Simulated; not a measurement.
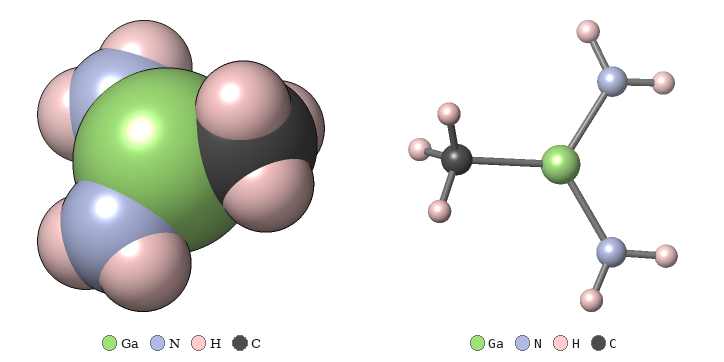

Both panels show the same species.

Computed geometry: PBE0-D4/def2-TZVP optimisation.

Describe the molecule.

Formula CH7GaN2. Coordination, clear cases only: 1 Ga trigonal planar; 1 N trigonal planar; 1 C tetrahedral.

Cost: a run of the PBE0-D4/def2-TZVP calculation behind this (11 atoms in its input) took 47 s of wall time on 4 threads of Arm Neoverse V2. The host was shared, so the time is rough. The program was a development build.
